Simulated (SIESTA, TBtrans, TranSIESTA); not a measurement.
# Transport through 5 layers of CaO(001) between Pb(100) leads, part 2 of 5

Aim: the current through 5 layers of CaO(001) between Pb(100) leads as the bias grows, with the potential solved under bias. The current runs along the third cell vector; the first and last atoms are layers of the leads.

SIESTA 5.4.2, TranSIESTA 5.4.2 and TBtrans 5.4.2; PBE, numerical atomic orbitals (DZP), PseudoDojo norm-conserving files converted to PSML; Green functions with half-infinite leads (the session's first sound run).

So far. Step 2 (The electrode): SIESTA lists orbital radii in bohr. The longest on the lead's atoms, 7.64 bohr, is 4.04 Å, so two such orbitals overlap up to 8.09 Å; the nearest atoms of layers two apart are 12.82 Å apart. The projectors of the pseudopotentials let the Hamiltonian reach a little farther than the overlap.

## (3) The junction at zero bias

This step: PBE, numerical atomic orbitals (DZP), PseudoDojo norm-conserving files converted to PSML; open system by non-equilibrium Green functions (TranSIESTA 5.4.2).

Now the junction itself. A periodic cycle gives a start, then the density is found from Green functions with open boundaries, summed on a complex contour that starts below the deepest valence shell.

Input file DEV.fdf:

```
SystemLabel DEV
NumberOfAtoms 23
NumberOfSpecies 3
%block ChemicalSpeciesLabel
  1 82 Pb
  2 8 O
  3 20 Ca
%endblock ChemicalSpeciesLabel
LatticeConstant 1.0 Ang
%block LatticeVectors
  3.556747 0.000000 0.000000
  0.000000 3.556747 0.000000
  0.000000 0.000000 44.780000
%endblock LatticeVectors
AtomicCoordinatesFormat Ang
%block AtomicCoordinatesAndAtomicSpecies
  0.000000 0.000000 1.257500 1
  1.778374 1.778374 3.772500 1
  0.000000 0.000000 6.287500 1
  1.778374 1.778374 8.802500 1
  0.000000 0.000000 11.317500 1
  1.778374 1.778374 13.832500 1
  1.778374 1.778374 16.432500 2
  0.000000 0.000000 16.432500 3
  0.000000 0.000000 18.782500 2
  1.778374 1.778374 18.782500 3
  1.778374 1.778374 21.132500 2
  0.000000 0.000000 21.132500 3
  0.000000 0.000000 23.482500 2
  1.778374 1.778374 23.482500 3
  1.778374 1.778374 25.832500 2
  0.000000 0.000000 25.832500 3
  1.778374 1.778374 28.432500 1
  0.000000 0.000000 30.947500 1
  1.778374 1.778374 33.462500 1
  0.000000 0.000000 35.977500 1
  1.778374 1.778374 38.492500 1
  0.000000 0.000000 41.007500 1
  1.778374 1.778374 43.522500 1
%endblock AtomicCoordinatesAndAtomicSpecies
XC.Functional GGA
XC.Authors PBE
PAO.BasisSize DZP
PAO.EnergyShift 0.01 Ry
PAO.SplitNorm 0.15
Mesh.Cutoff 300 Ry
ElectronicTemperature 300 K
Spin non-polarized
MaxSCFIterations 200
SCF.MustConverge true
SCF.DM.Tolerance 0.002
SCF.H.Tolerance 0.03 eV
TS.SCF.DM.Tolerance 0.0001
TS.SCF.H.Tolerance 2.205e-04 Ry
SCF.Mixer.Method Pulay
SCF.Mixer.Weight 0.05
SCF.Mixer.History 10
WriteMullikenPop 1
%block kgrid.MonkhorstPack
  8 0 0 0.0
  0 8 0 0.0
  0 0 2 0.0
%endblock kgrid.MonkhorstPack
%block TS.Elecs
  Left
  Right
%endblock TS.Elecs
%block TS.Elec.Left
  HS ELEC.TSHS
  DM-init bulk
  chemical-potential Left
  semi-inf-direction -A3
  electrode-position 1
  bulk true
  Eta 0.0001 eV
  Out-of-core true
  tbt.Out-of-core false
%endblock TS.Elec.Left
%block TS.Elec.Right
  HS ELEC.TSHS
  DM-init bulk
  chemical-potential Right
  semi-inf-direction +A3
  electrode-position end -1
  bulk true
  Eta 0.0001 eV
  Out-of-core true
  tbt.Out-of-core false
%endblock TS.Elec.Right
%block TS.ChemPots
  Left
  Right
%endblock TS.ChemPots
%block TS.ChemPot.Left
  mu V/2
  contour.eq
    begin
      C-Left
      T-Left
    end
%endblock TS.ChemPot.Left
%block TS.Contour.C-Left
  part circle
  from -70.0 eV + V/2 to -10 kT + V/2
  points 40
  method g-legendre
%endblock TS.Contour.C-Left
%block TS.Contour.T-Left
  part tail
  from prev to inf
  points 10
  method g-fermi
%endblock TS.Contour.T-Left
%block TS.ChemPot.Right
  mu -V/2
  contour.eq
    begin
      C-Right
      T-Right
    end
%endblock TS.ChemPot.Right
%block TS.Contour.C-Right
  part circle
  from -70.0 eV - V/2 to -10 kT - V/2
  points 40
  method g-legendre
%endblock TS.Contour.C-Right
%block TS.Contour.T-Right
  part tail
  from prev to inf
  points 10
  method g-fermi
%endblock TS.Contour.T-Right
TS.Elecs.Neglect.Principal true
TS.Contours.Eq.Pole 2.5 eV
%block TS.Contours.nEq
  neq
%endblock TS.Contours.nEq
%block TS.Contour.nEq.neq
  part line
  from -|V|/2 - 5 kT to |V|/2 + 5 kT
  delta 0.02 eV
  method mid-rule
%endblock TS.Contour.nEq.neq
Diag.ParallelOverK true
SaveElectrostaticPotential true
DM.UseSaveDM true
SolutionMethod transiesta
TS.Voltage 0 eV
TS.SCF.dQ.Converge false
TS.Contours.nEq.Eta 0.005 eV
```

The run is started by

```console
$ OMP_NUM_THREADS=1 mpirun -n 4 siesta DEV.fdf > main.scf0.out
```

The log of the run:

```text
[set-up: chosen lines alone; mixer, timer, moment and ruler lines and repeats of a warning are left out throughout]
                           *  WELCOME TO SIESTA  *
reinit: Reading from file DEV.fdf
reinit: System Label: DEV
Semicore shell(s) with 10 electrons included in the valence for Pb
Semicore shell(s) with  8 electrons included in the valence for Ca
# WARNING: This information might be incomplete!
siesta: System type = bulk
initatomlists: Number of atoms, orbitals, and projectors:     23   344   389
redata: Spin configuration                          = none
redata: Mesh Cutoff                                 =   300.0000 Ry
redata: Max. number of SCF Iter                     =      200
Total number of electrons:   262.000000
siesta: k-grid: Number of k-points = 77
Electrode: Left has very few k-points in the semi-infinite direction, at least 20 is recommended.
ts: Voltage                                         =    0.0000 Volts
ts: Electronic temperature                          =  300.000000 K
ts: Solution method                                 =    BTD
ts:           >> Electrodes <<
ts: >> Left
ts:   Semi-infinite direction for electrode         = negative wrt. E3
ts:   Chemical shift                                =    0.000000 eV
ts:   Electronic temperature                        =  300.000000 K
ts:   Bulk H, S in electrode region                 =    T
ts: >> Right
ts:   Semi-infinite direction for electrode         = positive wrt. E3
ts:   Chemical shift                                =    0.000000 eV
ts:   Electronic temperature                        =  300.000000 K
ts:   Bulk H, S in electrode region                 =    T
ts:            >> Residual contour <<
ts:    Number of poles                              =   16
ts:          >> Equilibrium contour <<
 Left principal cell is perfect!
 Right principal cell is perfect!
Attempting to read DM, EDM from TSDE file... Failed...
Attempting to read DM from file... Failed...
transiesta: Initialization run using siesta
InitMesh: MESH = 40 x 40 x 480 = 768000
InitMesh: Mesh cutoff (required, used) =   300.000   317.553 Ry
[...]
iscf     Eharris(eV)        E_KS(eV)     FreeEng(eV)     dDmax    Ef(eV) dHmax(eV)
   scf:    1   -32263.357300   -32362.481298   -32362.503856  1.481191 -3.141323 92.161315
   scf:    2   -31489.632181   -32135.342918   -32135.367671  0.396406 -1.832343226.887542
   scf:    3   -32347.524374   -32394.188583   -32394.210676  0.296429 -3.218183 32.610173
   scf:    4   -32402.119371   -32398.761402   -32398.786365  0.050473 -3.081894 25.841379
   scf:    5   -32408.047208   -32404.317637   -32404.341592  0.103321 -3.043785  5.678574
   scf:    6   -32405.696150   -32406.896093   -32406.914647  0.215016 -3.212562 18.066326
   scf:    7   -32408.115331   -32407.618683   -32407.637779  0.021192 -3.240220 12.519537
   scf:    8   -32408.057539   -32408.136399   -32408.156631  0.038119 -3.301667  1.345324
   scf:    9   -32400.432162   -32405.760179   -32405.778676  0.100750 -3.302108 24.352244
   scf:   10   -32409.057757   -32408.467412   -32408.489324  0.085926 -3.397198  2.575978
   scf:   11   -32407.104586   -32408.129319   -32408.153374  0.051570 -3.560306 10.477821
   scf:   12   -32408.441455   -32408.308226   -32408.332552  0.005746 -3.541992  7.908007
   scf:   13   -32408.575813   -32408.455158   -32408.479269  0.007412 -3.540510  5.434250
   scf:   14   -32408.572299   -32408.593254   -32408.616129  0.025036 -3.528769  0.573549
   scf:   15   -32408.577517   -32408.590555   -32408.613720  0.006756 -3.534785  0.977844
   scf:   16   -32408.595564   -32408.595084   -32408.618071  0.003659 -3.532883  0.028966
   scf:   17   -32408.595139   -32408.595121   -32408.618108  0.000568 -3.534321  0.044382
   scf:   18   -32408.595154   -32408.595142   -32408.618122  0.000318 -3.534265  0.032523
   scf:   19   -32408.595132   -32408.595138   -32408.618125  0.000193 -3.534581  0.014575
SCF Convergence by DM+H criterion
max |DM_out - DM_in|         :     0.0001927451
max |H_out - H_in|      (eV) :     0.0145749798
SCF cycle converged after 19 iterations
[...]
*  WELCOME TO TRANSIESTA  *
[...]
transiesta: Initializing bulk DM in electrodes.
[...]
transiesta: Charge distribution, target =    262.00000
Total charge                  [Q]  :    261.98483
Device                        [D]  :    149.25698
Left                          [E1] :    55.25091
Left                 / device [C1] :     0.75302
Right                         [E2] :    55.25091
Right                / device [C2] :     0.72392
Other                         [O]  :      0.74909
Excess charge                [dQ]  : -1.51671E-02
ts-q:         D        E1        C1        E2        C2         dQ
ts-q:   149.365    55.251     0.898    55.251     0.832  0.346E+00
[...]
iscf     Eharris(eV)        E_KS(eV)     FreeEng(eV)     dDmax    Ef(eV) dHmax(eV)
ts-scf:    1   -36768.296400   -36766.136662   -36766.136662  0.089256 -3.534581  5.559164
ts-q:   182.685    55.251   -76.775    55.251    -0.530 -0.454E+02
ts-scf:    2   102284.000692     8419.589042     8419.589042 53.491018 -3.534581**********
[... further lines left out ...]
ts-q:   149.247    55.251     0.723    55.251     0.720 -0.590E-01
ts-scf:   21   -36763.385044   -36762.742309   -36762.742309  0.010909 -3.534581  1.968381
ts-q:   149.258    55.251     0.736    55.251     0.727 -0.289E-01
ts-scf:   22   -36763.336985   -36763.043640   -36763.043640  0.005685 -3.534581  1.227562
ts-q:   149.266    55.251     0.750    55.251     0.729 -0.379E-02
ts-scf:   23   -36763.578860   -36763.316486   -36763.316486  0.005086 -3.534581  0.300927
ts-q:   149.274    55.251     0.762    55.251     0.731  0.171E-01
ts-scf:   24   -36763.686866   -36763.506345   -36763.506345  0.005438 -3.534581  0.556657
ts-q:   149.273    55.251     0.760    55.251     0.730  0.138E-01
ts-scf:   25   -36763.446212   -36763.476223   -36763.476223  0.000821 -3.534581  0.435460
ts-q:   149.269    55.251     0.752    55.251     0.729  0.722E-03
ts-scf:   26   -36763.212861   -36763.345443   -36763.345443  0.002613 -3.534581  0.074032
ts-q:   149.270    55.251     0.754    55.251     0.729  0.385E-02
ts-scf:   27   -36763.393507   -36763.369634   -36763.369634  0.000982 -3.534581  0.020150
ts-q:   149.270    55.251     0.753    55.251     0.729  0.324E-02
ts-scf:   28   -36763.357269   -36763.363433   -36763.363433  0.000112 -3.534581  0.001447
ts-q:   149.270    55.251     0.753    55.251     0.729  0.318E-02
ts-scf:   29   -36763.363747   -36763.363588   -36763.363588  0.000045 -3.534581  0.005103
ts-q:   149.270    55.251     0.753    55.251     0.729  0.325E-02
ts-scf:   30   -36763.364500   -36763.364046   -36763.364046  0.000019 -3.534581  0.003596
ts-q:   149.270    55.251     0.753    55.251     0.729  0.325E-02
ts-scf:   31   -36763.363571   -36763.363809   -36763.363809  0.000018 -3.534581  0.004377
ts-q:   149.270    55.251     0.753    55.251     0.729  0.323E-02
ts-scf:   32   -36763.364694   -36763.364251   -36763.364251  0.000049 -3.534581  0.000732
SCF Convergence by DM+H criterion
max |DM_out - DM_in|         :     0.0000486998
max |H_out - H_in|      (eV) :     0.0007320343
     Q(TS) - Q(dev)          :     0.0032311920
SCF cycle converged after 32 iterations
[...]
siesta: E_KS(eV) =           -32408.7381
[...]
Max    1.091537    constrained
[...]
Max    1.091537    constrained
[...]
transiesta: Charge distribution, target =    262.00000
Total charge                  [Q]  :    262.00323
Device                        [D]  :    149.26971
Left                          [E1] :    55.25091
Left                 / device [C1] :     0.75342
Right                         [E2] :    55.25091
Right                / device [C2] :     0.72919
Other                         [O]  :      0.74909
Excess charge                [dQ]  :  3.23119E-03
[...]
siesta: Final energy (eV):
siesta:  Band Struct. =   -4848.624742
siesta:       Kinetic =   15438.979354
siesta:       Hartree =    8736.639305
siesta:         Edftu =       0.000000
siesta:       Eso     =       0.000000
siesta:    Ext. field =       0.000000
siesta:         Exch. =   -8079.072070
siesta:         Corr. =    -553.746207
siesta:     Bulk bias =       0.000000
siesta:   Exch.-corr. =   -8632.818277
siesta:  Ion-electron =  -32165.892062
siesta:       Ion-ion =  -15785.646392
siesta:       Ekinion =       0.000000
siesta: D3 dispersion =       0.000000
siesta:         Total =  -32408.738073
ts:         E-dN  =       0.000000
ts:     Band Stru =   -2922.651917
ts:       Kinetic =    7975.829296
ts:      Ion-elec =  -29057.368183
ts:         Total =  -36763.364251
siesta:         Fermi =      -3.534581
siesta: Atomic forces (eV/Ang):
siesta:      1    0.000000    0.000000   -0.001639
siesta:      2   -0.000000   -0.000000   -0.001528
siesta:      3    0.000000    0.000000    0.001789
siesta:      4   -0.000001   -0.000000   -0.024595
siesta:      5    0.000001    0.000000   -0.067391
siesta:      6   -0.000001   -0.000001   -0.397437
siesta:      7   -0.000001   -0.000002    0.459944
siesta:      8    0.000002    0.000003   -1.091355
siesta:      9    0.000002    0.000002   -0.012317
siesta:     10   -0.000002   -0.000002   -0.012629
siesta:     11   -0.000001   -0.000001    0.004163
siesta:     12    0.000002    0.000003    0.000359
siesta:     13    0.000002    0.000002    0.008628
siesta:     14   -0.000002   -0.000002    0.014283
siesta:     15   -0.000001   -0.000001   -0.459883
siesta:     16    0.000002    0.000003    1.091537
siesta:     17   -0.000001   -0.000001    0.398041
siesta:     18    0.000001    0.000000    0.038984
siesta:     19   -0.000001   -0.000001   -0.059871
siesta:     20    0.000000    0.000000    0.094548
siesta:     21   -0.000000   -0.000000    0.017209
siesta:     22    0.000000    0.000000    0.000904
siesta:     23   -0.000000   -0.000000    0.001021
siesta: ----------------------------------------
siesta:    Tot    0.000001    0.000001    0.002765
[...]
WARNING: BASIS_ENTHALPY and BASIS_HARRIS_ENTHALPY files are deprecated. They will be removed in future releases.
[...]
Mulliken Atomic Populations:
Atom #   charge [q] valence [e]  Species
     1     0.000000   14.000000  Pb
     2    -0.000000   14.000000  Pb
     3    -0.000058   14.000058  Pb
     4    -0.002108   14.002108  Pb
     5    -0.012711   14.012711  Pb
     6    -0.238357   14.238357  Pb
     7    -0.764157    6.764157  O
     8     0.991770    9.008230  Ca
     9    -0.952161    6.952161  O
    10     0.982193    9.017807  Ca
    11    -0.954237    6.954237  O
    12     0.942283    9.057717  Ca
    13    -0.952159    6.952159  O
    14     0.982180    9.017820  Ca
    15    -0.764156    6.764156  O
    16     0.991810    9.008190  Ca
    17    -0.238291   14.238291  Pb
    18    -0.012106   14.012106  Pb
    19    -0.012916   14.012916  Pb
    20     0.010306   13.989694  Pb
    21    -0.000358   14.000358  Pb
    22     0.000000   14.000000  Pb
    23    -0.000000   14.000000  Pb
--------------------
 Total    -0.003231
[...]
Job completed
Job completed
```

It took 4.5 min on 4 MPI ranks of Arm Neoverse V2, shared host; peak memory 1.2 GiB.

Numbers from this step:

```yaml
orbitals: 344
excess_charge_of_the_open_region: 0.00323 e
```

The potential energy less E_F, planar mean oscillates, so the rows of the table below give means over windows of 2.52 Å about each position, cut where the curve ends. Its first 14 maxima inside the range that stand out by 2 % of the span (Å: eV): 2.5: 0.206, 5.0: 0.216, 7.5: 0.155, 10.0: 0.137, 12.6: 0.166, 15.1: -0.336, 17.6: -1.52, 19.9: -1.61, 22.3: -1.54, 24.6: -1.52, 27.1: -0.343, 29.8: 0.105, 32.3: 0.126, 34.7: 0.204. Its first 14 minima: 1.2: -11.1, 3.7: -11.1, 6.3: -11.1, 8.9: -11.0, 11.4: -11.0, 13.9: -11.0, 16.4: -19.8, 18.8: -19.6, 21.2: -19.8, 23.5: -19.9, 25.8: -19.8, 28.4: -10.9, 31.0: -11.1, 33.5: -11.1.

Electrostatic, planar mean. Potential energy less E_F, planar mean against z; means over each step:

| z (Å) | potential energy less E_F, planar mean (eV) |
| --- | --- |
| 1.26 | -5.11 |
| 3.78 | -5.10 |
| 6.30 | -5.09 |
| 8.82 | -5.08 |
| 11.34 | -5.09 |
| 13.86 | -5.23 |
| 16.38 | -7.56 |
| 18.90 | -7.87 |
| 21.42 | -7.94 |
| 23.94 | -8.03 |
| 26.46 | -7.35 |
| 28.98 | -5.10 |
| 31.50 | -5.10 |
| 34.02 | -5.12 |
| 36.54 | -5.09 |
| 39.06 | -5.12 |
| 41.58 | -5.12 |
| 44.10 | -6.55 |

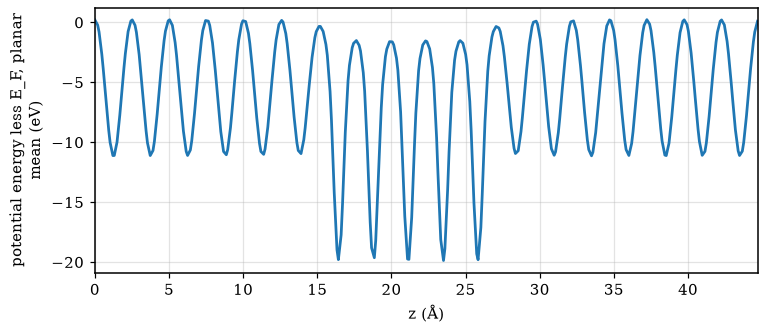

Potential energy less E_F, planar mean, plotted against z.

The open region is not held to a fixed charge; it ends 0.0032 electron over neutrality, which is small. The largest force on an atom between the electrode layers and over 3 Å from them is 1.1 eV/Å, so this geometry lies well off its minimum at this level.

(Continued in part 3 of 5.)

[Logs are printed without paths, hosts, clocks, repeated set-up lines and the standing remarks that a program may print on its own settings, such as how far it seeks lower states.]

[Hosts, paths, dates, database ids (printed as entryN), source tags and the programs' standing remarks are cut or masked in the printed files.]

[The hand estimate by Mott's formula is printed only where it lies within 25 % of the full integral.]
